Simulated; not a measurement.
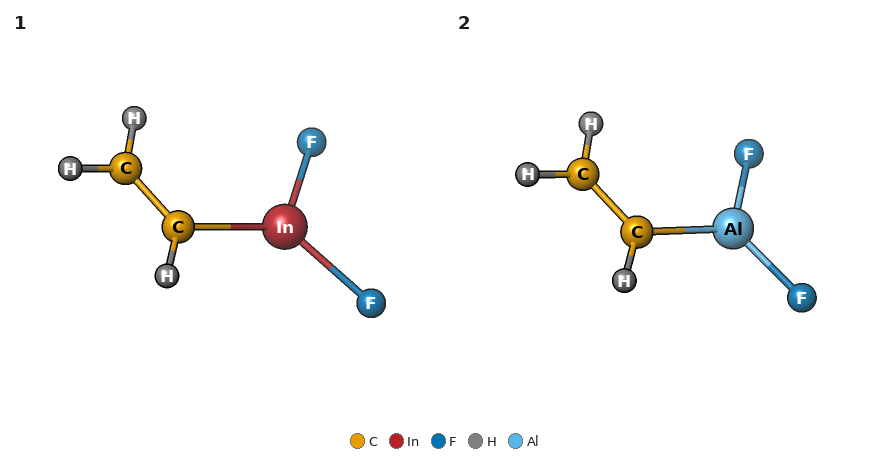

2 molecules with one skeleton, seen from the same side and at one scale. Each species is neutral and a spin singlet. Computed geometries: PBE0-D4/def2-TZVP optimisations, one conformation each. Properties computed with an electronic-structure code. Elements past Kr carry core potentials.

One atom differs, called X below: In in panel 1, Al in panel 2. Their formulas are C2H3F2In (`C=[CH][In]([F])[F]`), C2H3AlF2 (`C=[CH][Al]([F])[F]`).

**In which is the angle F–X–F larger (PBE0-D4/def2-TZVP)?**

In panel 2 (X = Al).

**In which is the mean length of X–F larger (PBE0-D4/def2-TZVP)?**

In panel 1 (X = In).

Give the values. With PBE0-D4/def2-TZVP: length of X–C (Å), mean length of X–F (Å), angle F–X–F (°). With PBE-D4/def2-TZVPP: dipole moment (D), HOMO energy (Kohn–Sham orbital) (eV), HOMO–LUMO gap (eV).

```csv
quantity,1 (In),2 (Al),2 − 1
length of X–C (Å),2.099,1.916,−0.183
mean length of X–F (Å),1.941,1.642,−0.299
angle F–X–F (°),107.8,117.5,+9.7
dipole moment (D),4.56,2.33,−2.23
HOMO energy (Kohn–Sham orbital) (eV),−7.66,−7.46,+0.20
HOMO–LUMO gap (eV),4.97,5.17,+0.20
```

Wall time of the runs with 8 atoms in the input: PBE-D4/def2-TZVPP single point (2 runs), 1.5 to 2.5 s each; PBE0-D4/def2-TZVP relaxation (2 runs), 19 to 22 s each. They ran on 2 to 4 threads (processor not recorded). Each time covers all that its run computed. The program was a development build.
